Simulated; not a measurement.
# Lu3AlN: one candidate of a structure search

Aim: relax a trial structure of Lu3AlN and see where it ends.

Method: DFT PBE, scalar-relativistic, plane waves, PAW.

**1. The system as given**

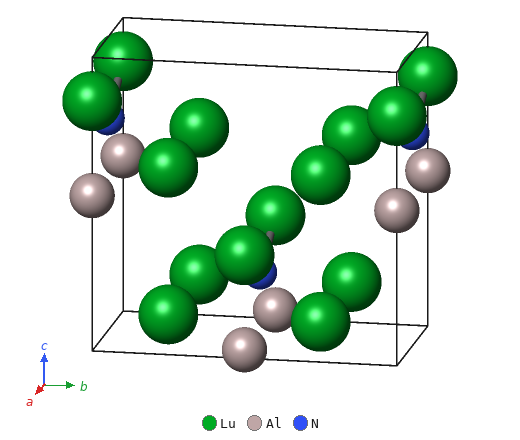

Start, viewed slightly off an axis; lutetium green, aluminium light grey, nitrogen blue. Atoms on the faces are drawn again on the opposite ones. The cell drawn here is the conventional one.

As a file:

```xyz
5
Lattice="3.8249 0.0000 0.0000 0.0000 3.6653 3.5791 0.0000 -3.6653 3.5791" Properties=species:S:1:pos:R:3 pbc="T T T"
Lu    0.0000   -1.8327    4.5614
Lu    0.0000    1.8327    4.5614
Lu    0.0000    0.0000    6.0943
Al    0.0000    0.0000    3.7892
N     1.9125    0.0000    5.1909
```

A structure generator made this guess: random cell by space group and Wyckoff sites (Amm2, No. 38). Its size is a rough estimate.

**2. A first look at the guess**

File input.yaml:

```yaml
crystal:
  lattice:
    - [3.82493374, 0.0, 0.0]
    - [0.0, 3.66532013, 3.57914687]
    - [0.0, -3.66532013, 3.57914687]
  atoms:
    - { symbol: Lu, position: [0.0, 0.38720504, 0.88722609] }
    - { symbol: Lu, position: [0.0, 0.88722609, 0.38720504] }
    - { symbol: Lu, position: [0.0, 0.85136787, 0.85136787] }
    - { symbol: Al, position: [0.0, 0.52934435, 0.52934435] }
    - { symbol: "N", position: [0.5, 0.72516513, 0.72516513] }
basis:
  ecutwfc: 420
kpoints:
  mp_grid: { grid: [4, 4, 4] }
hamiltonian:
  xc: pbe
scf:
  occupations: { method: gaussian, width: 0.1 }
  lower_state_search: "off"
output:
  forces: true
  stress: true
  eigenvalues: true
```

On the command line:

```sh
$ dft run input.yaml --threads 1 --pin off --max-ram 2560MiB --backend cpu --events-out ev --progress --plain --runs-dir out
```

The program printed, shortened:

```text
[...]
SCF converged after 10 iterations
Free energy (F): -45104.711446 eV
[...]
E sigma→0 (E₀):  -45104.704737 eV
Entropy (-TS):   -0.013419 eV (-2.684 meV/atom)
Fermi energy:    13.560898 eV
[...]
--- Forces (eV/Å), atoms counted from 1 ---
  atom   1  Lu     0.00000000   -13.41229277     4.89122597
  atom   2  Lu     0.00000000    13.41229277     4.89122597
  atom   3  Lu     0.00000000     0.00000000     7.69561858
  atom   4  Al     0.00000000    -0.00000000   -15.06274640
  atom   5  N      0.00000000    -0.00000000    -2.41545009
[...]
--- Stress (GPa, compression-positive) ---
       -9.109007      -0.000000       0.000000
       -0.000000      84.696532       0.000000
        0.000000       0.000000      47.147413
  P = ⅓ Tr σ = 40.9116 GPa (409.116 kbar)
--- Band table (eV; the first three rows and the last of 21) ---
[...]
```

It took 13 s on 1 thread of Intel Xeon at 2.70GHz, shared host; peak memory 0.39 GiB.

From the probe: pressure 40.9 GPa, largest force 15.06 eV/Å, gap on this mesh none (metal). A guess like this is first relaxed loosely on the coarse mesh.

**3. A loose first relaxation**

Edit input.yaml of step 2 so:

```diff
@@ -24 +24,6 @@
   eigenvalues: true
+relax:
+  adjacent_minimum: "off"
+  f_tol: 0.04
+  max_steps: 70
+  cell: { stress_tol: 0.4 }
```

On the command line:

```sh
$ dft run input.yaml --threads 1 --pin off --max-ram 2560MiB --backend cpu --events-out ev --progress --plain --runs-dir out
```

The program printed:

```text
Warning: RAYON_NUM_THREADS=1 ignored (pool sized by the plan → 1); use --threads N
Engine: dft, x86_64-unknown-linux-gnu
Pseudopotentials: kind: paw
Pseudopotential: Lu, paw, valence charge 25, recommended cutoff 420 eV (normal), Lu.paw
Pseudopotential: Al, paw, valence charge 3, recommended cutoff 420 eV (normal), Al.paw
Pseudopotential: N, paw, valence charge 5, recommended cutoff 420 eV (normal), N.paw
Functional definition: PBE
  parameter kappa = 0.804
  parameter beta = 0.06672455060314922
  exchange = pbe_x(kappa = kappa, mu = beta*pi^2/3)
  correlation = pbe_c(beta = beta)
Crystal: 5 atoms, lattice volume = 100.356 Å³
Basis set: ecut = 420 eV, 1967 PW (Γ), exchange–correlation on 54×72×72 points (8 copies of the dense FFT grid, shifted against one another)
Bands: 50, of which v1, the nominal top of the filled ones, is band 42 counted from 1 (41 counted from 0)
Symmetry: 4 space group operations
Space group: Amm2 (ITA 38), of the structure as read, at distance tolerance 4.6e-5 Å
k-points: 21 of 64 (time reversal used)
Non-local potential: Lu, projectors of the file, l = 0: 3, l = 1: 2, l = 2: 2, l = 3: 3
Non-local potential: Al, projectors of the file, l = 0: 2, l = 1: 2, l = 2: 1
Non-local potential: N, projectors of the file, l = 0: 2, l = 1: 2, l = 2: 1
PAW form: soft (Blöchl's): semilocal exchange-correlation on the pseudo side does not see the compensation charge
PAW one-centre angular grid: Lu, 590 points (default); XC on 64 Gauss nodes
PAW one-centre angular grid: Al, 110 points (default); XC on 64 Gauss nodes
PAW one-centre angular grid: N, 110 points (default); XC on 64 Gauss nodes
Initial density: superposition of atomic densities (neutral atoms: chi_scale 0, normalization atom), corrected by the library's trained network
Initial wavefunctions: pseudopotential atomic-orbital guess
Functional: x = pbe(κ = 0.804, μ = 0.2195149727645171), c = pbe(β = 0.06672455060314922)
SCF iter   1: F=—  HF=-45104.818564 eV  |F-HF|=—  |Δ(HF+E_count)|=         —  Δρ=1.60e-2  dr2=5.27e-1  ethr=1.77e-3  ⟨swp⟩=9.5  Hψ=5785  notcnv=0
preconditioner: auto → LDOS  [metal: Δε(μ)=0.054 eV  Ē_g=12.110 eV  σ=0.100 eV  W_gap=0.30  n_scr=30 (ndim 8)  ℏωp=32.5 eV  f_vac=0.034  D(μ)=2.39/eV (n_scr^D=18)  β→1.0]
SCF iter   2: F=—  HF=-45104.839473 eV  |F-HF|=—  |Δ(HF+E_count)|=   2.09e-2  Δρ=1.67e-2  dr2=5.52e-1  ethr=6.35e-4  ⟨swp⟩=4.9  Hψ=3176  notcnv=0  defer=46
SCF iter   3: F=—  HF=-45104.713743 eV  |F-HF|=—  |Δ(HF+E_count)|=   1.26e-1  Δρ=2.33e-3  dr2=5.22e-3  ethr=6.35e-4  ⟨swp⟩=4.2  Hψ=2293  notcnv=0  defer=48
SCF iter   4: F=—  HF=-45104.713819 eV  |F-HF|=—  |Δ(HF+E_count)|=   7.59e-5  Δρ=2.31e-3  dr2=3.54e-3  ethr=6.29e-6  ⟨swp⟩=3.5  Hψ=2855  notcnv=0  defer=48
SCF iter   5: F=—  HF=-45104.711572 eV  |F-HF|=—  |Δ(HF+E_count)|=   2.25e-3  Δρ=5.89e-4  dr2=2.89e-4  ethr=4.26e-6  ⟨swp⟩=3.2  Hψ=2418  notcnv=0  defer=48
SCF iter   6: F=—  HF=-45104.711503 eV  |F-HF|=—  |Δ(HF+E_count)|=   6.89e-5  Δρ=1.84e-4  dr2=2.21e-5  ethr=3.48e-7  ⟨swp⟩=3.0  Hψ=2358  notcnv=0  defer=48
SCF iter   7: F=—  HF=-45104.711448 eV  |F-HF|=—  |Δ(HF+E_count)|=   5.46e-5  Δρ=7.12e-5  dr2=5.06e-6  ethr=2.66e-8  ⟨swp⟩=3.4  Hψ=2725  notcnv=0  defer=48
SCF iter   8: F=—  HF=-45104.711447 eV  |F-HF|=—  |Δ(HF+E_count)|=   1.84e-6  Δρ=3.93e-5  dr2=8.43e-7  ethr=6.09e-9  ⟨swp⟩=3.1  Hψ=2440  notcnv=0  defer=48
SCF iter   9: F=—  HF=-45104.711446 eV  |F-HF|=—  |Δ(HF+E_count)|=   2.16e-7  Δρ=1.46e-5  dr2=1.57e-7  ethr=1.02e-9  ⟨swp⟩=3.1  Hψ=2337  notcnv=0  defer=48
SCF iter  10: F=-45104.711446 eV  HF=-45104.711446 eV  |F-HF|=3.82e-9  |Δ(HF+E_count)|=   7.59e-8  Δρ=4.33e-6  dr2=1.81e-8  ethr=1.20e-10  ⟨swp⟩=16.6  Hψ=7555  notcnv=0
SCF 1 converged in 10 iterations: F = -45104.711446 eV  dr2 = 1.81e-8
relax step   1: F+E_penalty+E_count = -45104.71144639 eV  Δ(F+E_penalty+E_count) = +0.000e0 eV  max|allowed force component| = 1.506e1 eV/Å  Δτ_max = 0.0000 Å  P = +40.912 GPa  Ω = 100.356 Å³  (10 SCF iters, dr2 threshold 1.00e-7 eV, accepted)
[... from here on, the SCF cycles and remarks between the steps are left out ...]
relax step   2: F+E_penalty+E_count = -45112.37028074 eV  Δ(F+E_penalty+E_count) = -7.659e0 eV  max|allowed force component| = 6.144e0 eV/Å  Δτ_max = 0.1949 Å  P = +19.358 GPa  Ω = 104.518 Å³  energy of the carried Pulay correction = -4.214e-3 eV  (12 SCF iters, dr2 threshold 5.00e-7 eV, accepted)
relax step   3: F+E_penalty+E_count = -45115.49480090 eV  Δ(F+E_penalty+E_count) = -3.125e0 eV  max|allowed force component| = 2.822e0 eV/Å  Δτ_max = 0.1216 Å  P = +8.143 GPa  Ω = 109.437 Å³  energy of the carried Pulay correction = -8.980e-3 eV  (11 SCF iters, dr2 threshold 5.00e-7 eV, accepted)
relax step   4: F+E_penalty+E_count = -45117.18024934 eV  Δ(F+E_penalty+E_count) = -1.685e0 eV  max|allowed force component| = 1.274e0 eV/Å  Δτ_max = 0.1219 Å  P = +3.166 GPa  Ω = 108.647 Å³  energy of the carried Pulay correction = -8.230e-3 eV  (11 SCF iters, dr2 threshold 5.00e-7 eV, accepted)
relax step   5: F+E_penalty+E_count = -45118.11790640 eV  Δ(F+E_penalty+E_count) = -9.377e-1 eV  max|allowed force component| = 6.407e-1 eV/Å  Δτ_max = 0.1234 Å  P = +1.824 GPa  Ω = 106.678 Å³  energy of the carried Pulay correction = -6.335e-3 eV  (10 SCF iters, dr2 threshold 5.00e-7 eV, accepted)
relax step   6: F+E_penalty+E_count = -45118.58951936 eV  Δ(F+E_penalty+E_count) = -4.716e-1 eV  max|allowed force component| = 3.401e-1 eV/Å  Δτ_max = 0.1017 Å  P = +2.539 GPa  Ω = 104.570 Å³  energy of the carried Pulay correction = -4.266e-3 eV  (10 SCF iters, dr2 threshold 5.00e-7 eV, accepted)
relax step   7: F+E_penalty+E_count = -45118.72418753 eV  Δ(F+E_penalty+E_count) = -1.347e-1 eV  max|allowed force component| = 2.466e-1 eV/Å  Δτ_max = 0.0159 Å  P = +0.368 GPa  Ω = 108.048 Å³  energy of the carried Pulay correction = -7.656e-3 eV  (10 SCF iters, dr2 threshold 5.00e-7 eV, accepted)
relax step   8: F+E_penalty+E_count = -45118.72872976 eV  Δ(F+E_penalty+E_count) = -4.542e-3 eV  max|allowed force component| = 2.474e-1 eV/Å  Δτ_max = 0.0223 Å  P = +0.973 GPa  Ω = 108.342 Å³  energy of the carried Pulay correction = -7.938e-3 eV  (9 SCF iters, dr2 threshold 5.00e-7 eV, accepted)
relax step   9: F+E_penalty+E_count = -45118.73349511 eV  Δ(F+E_penalty+E_count) = -4.765e-3 eV  max|allowed force component| = 5.100e-2 eV/Å  Δτ_max = 0.0103 Å  P = -0.001 GPa  Ω = 109.530 Å³  energy of the carried Pulay correction = -9.068e-3 eV  (8 SCF iters, dr2 threshold 5.00e-7 eV, accepted)
relax step  10: F+E_penalty+E_count = -45118.73383417 eV  Δ(F+E_penalty+E_count) = -3.391e-4 eV  max|allowed force component| = 1.545e-2 eV/Å  Δτ_max = 0.0064 Å  P = -0.005 GPa  Ω = 109.606 Å³  energy of the carried Pulay correction = -9.140e-3 eV  (8 SCF iters, dr2 threshold 1.63e-7 eV, accepted)
relax step  11: F+E_penalty+E_count = -45118.84128934 eV  Δ(F+E_penalty+E_count) = -1.075e-1 eV  max|allowed force component| = 2.362e-2 eV/Å  Δτ_max = 0.0000 Å  P = +0.959 GPa  Ω = 109.606 Å³  stress off target by 1.90e0 GPa  SCF on the basis re-selected at this cell (its energy is not comparable with the rows above)  (9 SCF iters)
relax step  12: F+E_penalty+E_count = -45118.85496428 eV  Δ(F+E_penalty+E_count) = -1.367e-2 eV  max|allowed force component| = 8.448e-2 eV/Å  Δτ_max = 0.0084 Å  P = +0.040 GPa  Ω = 112.243 Å³  energy of the carried Pulay correction = -2.129e-3 eV  (9 SCF iters, dr2 threshold 5.00e-7 eV, accepted)
relax step  13: F+E_penalty+E_count = -45118.85614530 eV  Δ(F+E_penalty+E_count) = -1.181e-3 eV  max|allowed force component| = 4.042e-2 eV/Å  Δτ_max = 0.0170 Å  P = -0.079 GPa  Ω = 112.972 Å³  energy of the carried Pulay correction = -2.849e-3 eV  (9 SCF iters, dr2 threshold 4.46e-7 eV, accepted)
relax step  14: F+E_penalty+E_count = -45118.85651909 eV  Δ(F+E_penalty+E_count) = -3.738e-4 eV  max|allowed force component| = 2.249e-2 eV/Å  Δτ_max = 0.0037 Å  P = +0.029 GPa  Ω = 112.748 Å³  energy of the carried Pulay correction = -2.619e-3 eV  (6 SCF iters, dr2 threshold 1.02e-7 eV, accepted)
relax step  15: F+E_penalty+E_count = -45118.85953922 eV  Δ(F+E_penalty+E_count) = -3.020e-3 eV  max|allowed force component| = 2.233e-2 eV/Å  Δτ_max = 0.0000 Å  P = +0.035 GPa  Ω = 112.748 Å³  stress off target by 4.96e-2 GPa  SCF on the basis re-selected at this cell (its energy is not comparable with the rows above)  (7 SCF iters)
basis re-selected at this cell: Δ(F+E_penalty+E_count) = -3.020e-3 eV, ΔP = +0.006 GPa vs the last step (what re-selecting the basis moved, of the pressure what is left beyond the Pulay correction that the steps carried, after the strain that the cell walked since its last selection, with what the two solves' SCF thresholds leave and, on support functions, any second-order correction that the steps lacked; it is no measure of the basis error at this ecutwfc). This SCF's stress stands 4.96e-2 GPa from its target on what of the cell is left free (relax.cell.stress_tol is 4.00e-1 GPa) and its largest allowed force component is 2.23e-2 eV/Å (relax.f_tol is 4.00e-2 eV/Å): within both
SCF converged after 7 iterations
Free energy (F): -45118.859539 eV
Harris-Foulkes:  -45118.859539 eV  (|F-HF|=2.33e-10)
Internal energy: -45118.845505 eV  (E = F + TS)
E sigma→0 (E₀):  -45118.852522 eV
Entropy (-TS):   -0.014034 eV (-2.807 meV/atom)
Fermi energy:    12.168541 eV
--- Per-component energies (eV) ---
  E_band       = -95.082346
  E_kinetic    = 1409.827187
  E_local      = -22697.950443  (includes V_loc(G=0)·N_el)
  E_nonlocal   = 1786.244207
  E_hartree    = 9627.085402
  E_xc         = -754.137208
  E_vxc        = -879.929378  (∫ρ·V_xc dr)
  E_paw        = -22717.867834  (= ΣΔE_a)
  E_vpaw       = 1032.553173  (= ΣTr[D̂ρ^β])
  E_aug_tail   = 0.000199  (compensation charges beyond the density's cutoff)
  E_ewald      = -11772.047015
  E_smearing   = -0.014034  (= −TS)
  E_closure    = -0.000000  (closes the sum)
  Σ components = -45118.859539   (vs F -45118.859539, Δ=0.00e0)
--- Forces (eV/Å), atoms counted from 1 ---
  atom   1  Lu     0.00000000    -0.00305569    -0.00153219
  atom   2  Lu    -0.00000000     0.00305569    -0.00153219
  atom   3  Lu    -0.00000000    -0.00000000     0.00837430
  atom   4  Al     0.00000000     0.00000000    -0.02233316
  atom   5  N     -0.00000000    -0.00000000     0.01701963
  max |Σ_I F_I| component: 3.59e-6 eV/Å
--- Stress (GPa, compression-positive) ---
        0.049576      -0.000000      -0.000000
       -0.000000       0.038121       0.000000
       -0.000000       0.000000       0.018777
  P = ⅓ Tr σ = 0.0355 GPa (0.355 kbar)
--- Band table (eV; the first three rows and the last of 21) ---
  k-point 0: bands = ["-44.1900", "-44.1816", "-43.8531", "-15.1408", "-15.0476", "-14.8790", "-14.8427", "-14.5635", "-14.5129", "-14.4952", "-14.4423", "-14.2360", "-2.9127", "5.9060", "6.9760", "6.9841", "7.0022", "7.0040", "7.0251", "7.0354", "7.0538", "7.0614", "7.0715", "7.0743", "7.0774", "7.0808", "7.1049", "7.1114", "7.1518", "7.1589", "7.2552", "7.3227", "7.3797", "7.3982", "7.4075", "7.4657", "7.5770", "8.9961", "10.5865", "10.7811", "11.5785", "11.6723", "11.8837", "13.1885", "13.4846", "14.3295", "14.7981", "15.1918", "15.9038", "16.4802"]
[... 3 lines left out ...]
--- Relaxed structure (13 steps of the walk, 13 accepted, 2 SCFs on fresh bases) ---
  F+E_penalty+E_count = -45118.85953922 eV   max|allowed force component| = 2.233e-2 eV/Å   (the final SCF, on the basis selected at the relaxed cell)
  cell:  # Å, volume = 112.7475 Å³
    - [3.054571716527898, 2.209365158444288e-33, 3.873819627586173e-33]
    - [5.74206024933287e-33, 4.551280827870356, 4.055020759571193]
    - [1.5077225377643092e-33, -4.551280827870356, 4.055020759571193]
  atoms:
    - { symbol: Lu, position: [3.9337485858056286e-35, 0.37291512047708064, 1.00167977077465] }
    - { symbol: Lu, position: [-1.1014496040256417e-35, 1.00167977077465, 0.37291512047708064] }
    - { symbol: Lu, position: [-9.440996605933974e-36, 0.8546660356957176, 0.8546660356957176] }
    - { symbol: Al, position: [-9.440996605933803e-36, 0.49493130826283305, 0.49493130826283305] }
    - { symbol: N, position: [0.5, 0.6561162447897181, 0.6561162447897181] }
```

Wall time 4.2 min (1 thread of Intel Xeon at 2.70GHz, shared host); peak memory 0.44 GiB.

The steps of the relaxation:

```csv
step,E - E(step 1) (eV/cell),largest force component (eV/Å),pressure (GPa),volume (Å³)
1,0.0000,15.0627,40.91,100.36
2,-7.6588,6.1444,19.36,104.52
3,-10.7834,2.8221,8.14,109.44
4,-12.4688,1.2738,3.17,108.65
5,-13.4065,0.6407,1.82,106.68
6,-13.8781,0.3401,2.54,104.57
7,-14.0127,0.2466,0.37,108.05
8,-14.0173,0.2474,0.97,108.34
9,-14.0220,0.0510,0.00,109.53
10,-14.0224,0.0155,-0.01,109.61
11,-14.1298,0.0236,0.96,109.61
12,-14.1435,0.0845,0.04,112.24
13,-14.1447,0.0404,-0.08,112.97
14,-14.1451,0.0225,0.03,112.75
15,-14.1481,0.0223,0.04,112.75
```

Step 1 is the start. Steps 11, 15 each repeat the geometry before them on a plane-wave basis chosen anew, so the energy can jump there without any move.

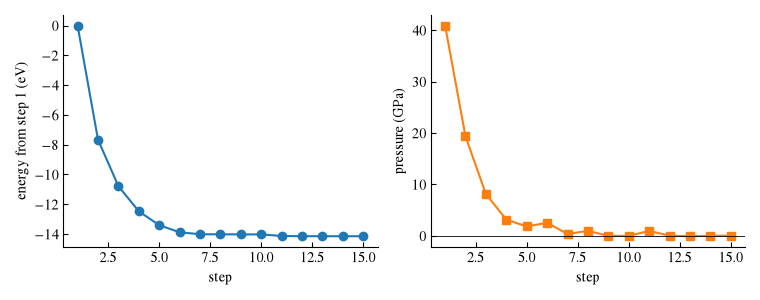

Energy and pressure along the relaxation.

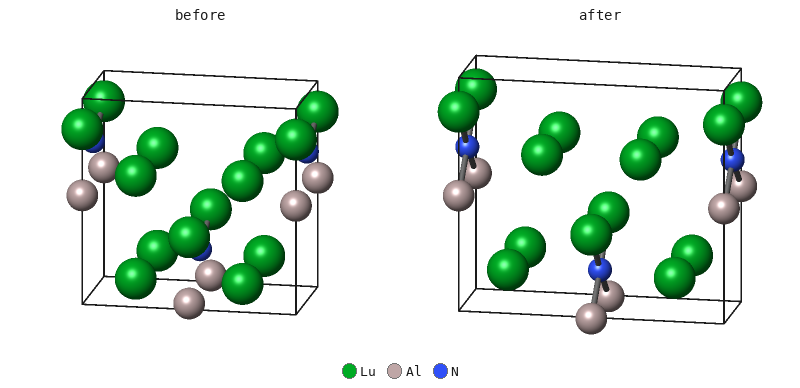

The structure before (left) and after (right) the relaxation, drawn at the same scale.

Lengths and angles in the start's conventional setting:

|  | before | after | change |
| --- | --- | --- | --- |
| a (Å) | 3.825 | 3.055 | -20.1 % |
| b (Å) | 7.331 | 9.103 | +24.2 % |
| c (Å) | 7.158 | 8.110 | +13.3 % |
| volume (Å³/atom) | 20.07 | 22.55 | +12.3 % |
| shortest distance (Å) | 1.989 | 2.010 | +1.1 % |
| space group (0.01 Å) | Amm2 | Amm2 | same |

Forces and stress were held to the start's 4 operations: a distortion of lower symmetry was not tested.

**4. Another rough relaxation**

The end of the coarse run is made exact in the group found at a tolerance of 0.06 Å and reduced to its primitive cell.

File input.yaml:

```yaml
crystal:
  lattice:
    - [3.0545717165, 0.0, 0.0]
    - [0.0, 4.5512808279, 4.0550207596]
    - [0.0, -4.5512808279, 4.0550207596]
  atoms:
    - { symbol: Lu, position: [0.0, 0.3729151205, 0.0016797708] }
    - { symbol: Lu, position: [0.0, 0.0016797708, 0.3729151205] }
    - { symbol: Lu, position: [0.0, 0.8546660357, 0.8546660357] }
    - { symbol: Al, position: [0.0, 0.4949313083, 0.4949313083] }
    - { symbol: "N", position: [0.5, 0.6561162448, 0.6561162448] }
basis:
  ecutwfc: 420
kpoints:
  mp_grid: { grid: [6, 4, 4] }
hamiltonian:
  xc: pbe
scf:
  occupations: { method: gaussian, width: 0.1 }
  lower_state_search: "off"
output:
  forces: true
  stress: true
  eigenvalues: true
relax:
  adjacent_minimum: "off"
  f_tol: 0.04
  max_steps: 70
  cell: { stress_tol: 0.4 }
```

On the command line:

```sh
$ dft run input.yaml --threads 1 --pin off --max-ram 2560MiB --backend cpu --events-out ev --progress --plain --runs-dir out
```

The program printed, shortened:

```text
[...]
relax step   4: F+E_penalty+E_count = -45118.71123109 eV  Δ(F+E_penalty+E_count) = -5.418e-4 eV  max|allowed force component| = 3.176e-3 eV/Å  Δτ_max = 0.0000 Å  P = +0.055 GPa  Ω = 113.392 Å³  stress off target by 1.46e-1 GPa  SCF on the basis re-selected at this cell (its energy is not [...]
SCF converged after 6 iterations
Free energy (F): -45118.711231 eV
[...]
E sigma→0 (E₀):  -45118.708230 eV
Entropy (-TS):   -0.006003 eV (-1.201 meV/atom)
Fermi energy:    12.247404 eV
[...]
--- Forces (eV/Å), atoms counted from 1 ---
  atom   1  Lu     0.00000000    -0.00193422    -0.00174236
  atom   2  Lu     0.00000000     0.00193422    -0.00174236
  atom   3  Lu    -0.00000000    -0.00000000    -0.00219896
  atom   4  Al     0.00000000     0.00000000     0.00317387
  atom   5  N     -0.00000000    -0.00000000     0.00249913
[...]
  P = ⅓ Tr σ = 0.0546 GPa (0.546 kbar)
--- Band table (eV; the first three rows and the last of 28) ---
[...]
--- Relaxed structure (3 steps of the walk, 3 accepted, 1 SCFs on fresh bases) ---
  F+E_penalty+E_count = -45118.71123109 eV   max|allowed force component| = 3.176e-3 eV/Å   (the final SCF, on the basis selected at the relaxed cell)
  cell:  # Å, volume = 113.3917 Å³
    - [3.076922074051707, -2.4493214769216394e-19, -7.265584505911325e-19]
    - [-1.3294710241050505e-18, 4.5578551179991615, 4.04272542869546]
    - [-5.995782002396946e-19, -4.5578551179991615, 4.04272542869546]
  atoms:
    - { symbol: Lu, position: [1.2055514946592676e-19, 0.3722270429441804, 0.0031142958632312256] }
    - { symbol: Lu, position: [-2.3057023930444255e-19, 0.0031142958632312256, 0.3722270429441804] }
    - { symbol: Lu, position: [1.0999993649528489e-19, 0.8539196910073503, 0.8539196910073503] }
    - { symbol: Al, position: [-6.831211618490825e-20, 0.4953948029799305, 0.4953948029799305] }
    - { symbol: N, position: [0.5, 0.6556526473053073, 0.6556526473053073] }
```

It took 75 s on 1 thread of Intel Xeon at 2.70GHz, shared host; peak memory 0.46 GiB.

(Continued in part 2 of 2.)
